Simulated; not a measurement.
# C$_{2}$H$_{10}$BNOSi (SMILES CBN(C)[SiH2]O): what the fields show

Input

```
crystal:
  periodic: [false, false, false]
  atoms:
    - { symbol: C, position_ang: [-1.9019, -0.7304, -1.2586] }
    - { symbol: B, position_ang: [-0.9962, -0.2518, -0.0854] }
    - { symbol: "N", position_ang: [0.4921, -0.3343, -0.2754] }
    - { symbol: C, position_ang: [1.1732, -1.2135, 0.7507] }
    - { symbol: Si, position_ang: [1.2093, 1.3156, -0.1051] }
    - { symbol: O, position_ang: [0.9326, 1.9348, 1.4991] }
    - { symbol: H, position_ang: [-1.7353, -1.7464, -1.5217] }
    - { symbol: H, position_ang: [-2.9699, -0.5456, -0.9668] }
    - { symbol: H, position_ang: [-1.7471, -0.0341, -2.1165] }
    - { symbol: H, position_ang: [-1.4567, 0.1273, 0.9601] }
    - { symbol: H, position_ang: [0.8731, -0.8684, 1.8094] }
    - { symbol: H, position_ang: [2.2197, -1.2842, 0.637] }
    - { symbol: H, position_ang: [0.646, -2.227, 0.6193] }
    - { symbol: H, position_ang: [0.5576, 2.2338, -1.0535] }
    - { symbol: H, position_ang: [2.6536, 1.264, -0.3379] }
    - { symbol: H, position_ang: [0.0272, 2.3376, 1.4896] }
basis:
  gaussian: { orbitals: def2-SVP }
hamiltonian:
  xc: pbe0
  dispersion: d4
relax:
  f_tol: 0.015
  max_steps: 40
output:
  orbitals: {}
```

Launched as:

```sh
dft run input.yaml --threads 2 --pin off --max-ram 3072MiB --backend cpu --events-out ev --progress --plain --runs-dir out
```

The fields are those of the run's last geometry, not of the input's.

The calculation used an electronic-structure code, RKS PBE0-D4/def2-SVP.

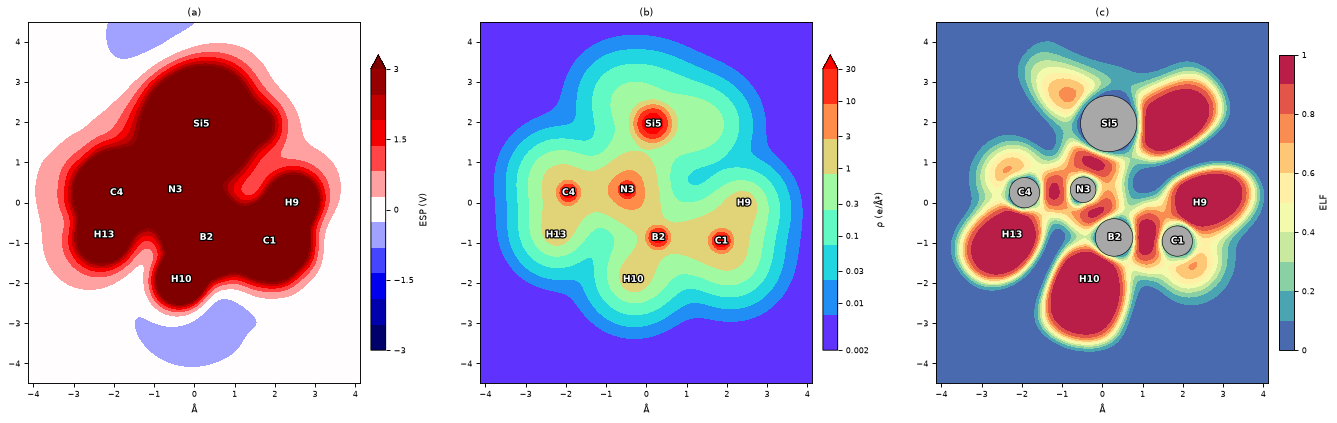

Figure 1. (a) molecular electrostatic potential; (b) electron density; (c) ELF on the plane of atoms C1, B2 and N3. Grey discs cover the atomic cores in the ELF map.

Q: Interpret the plot.

A:
- The plane passes through C, B, N, Si and H nuclei.
- B–N (1.41 Å): the density is about 1.9 e/Å³ at the midpoint; the ELF peaks at about 0.90 between the atoms; a polar covalent bond.
- C–N (1.46 Å): the density is about 1.9 e/Å³ at the midpoint; the ELF peaks at about 0.95 between the atoms: a shared electron pair.
- C–B (1.57 Å): ρ is about 1.4 e/Å³ halfway; the ELF peaks at about 1 between the atoms (a shared electron pair).
- Si–N (1.76 Å): ρ at the midpoint is about 1 e/Å³; the ELF peaks at about 0.95 between the atoms (a polar covalent bond).
- C–H (1.10 Å): ρ at the midpoint is about 2 e/Å³; the ELF climbs to about 1 towards the hydrogen, as it does in any bond to H (an ordinary covalent bond to hydrogen).
- In this plane, outside the dense part of the molecule, the potential is most negative (−0.5 V) near H10.

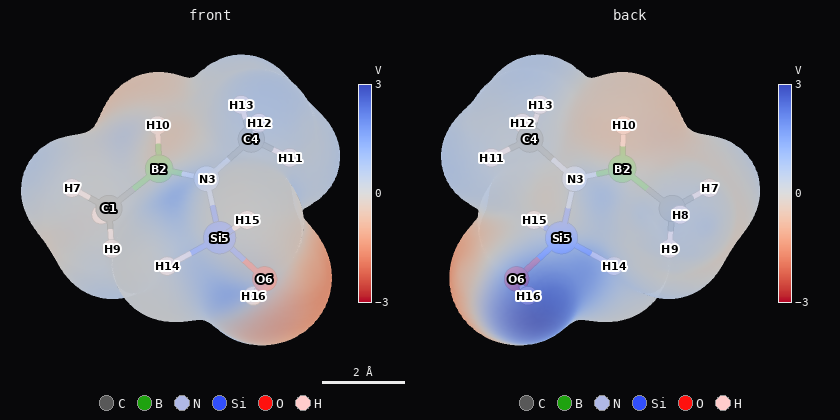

Figure 2. The molecular electrostatic potential painted on the density surface at 0.002 e/bohr³, seen from the front and from behind; red is negative and blue positive.

Q: Describe the electrostatic potential map.

A: The most negative region (about −1.4 V) lies over O6, the most positive (about +2.5 V) over H16. O6 is a likely acceptor of a hydrogen bond.

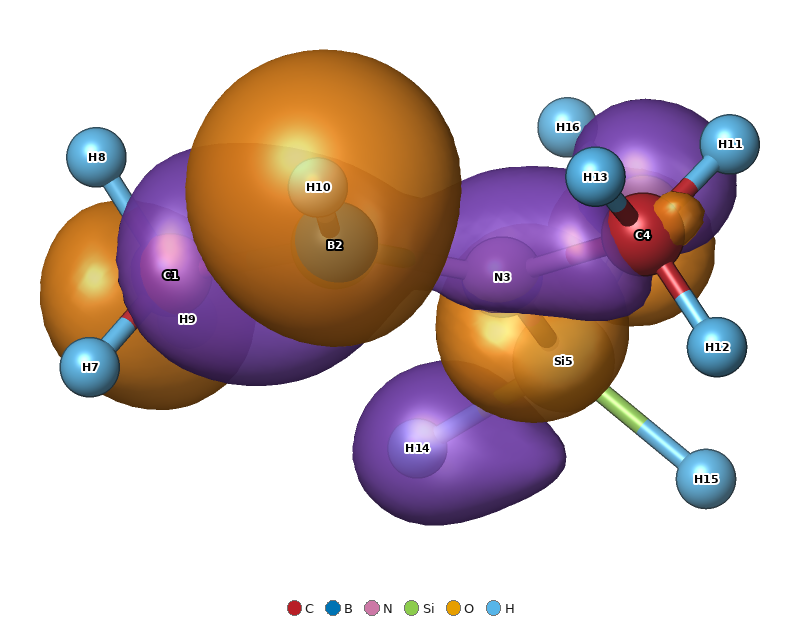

Figure 3. The HOMO−1 at ±0.1 Å⁻³ᐟ² (orange and purple are the two phases), seen from one side.

Q: Where does this orbital lie, and at what energy?

A: It lies mainly on H10 (about 20 %), B2 (about 20 %), C1 (about 15 %), N3 (about 10 %) and O6 (about 10 %). Its energy is −8.37 eV.

Run time: the PBE0-D4/def2-SVP relaxation behind this (16 atoms in its input) took 3.1 min (wall time) on 2 threads of Intel Xeon Platinum 8259CL (Skylake/Cascade Lake), with a peak memory of 0.42 GiB. The host was shared, so the time is rough. The program was a development build.
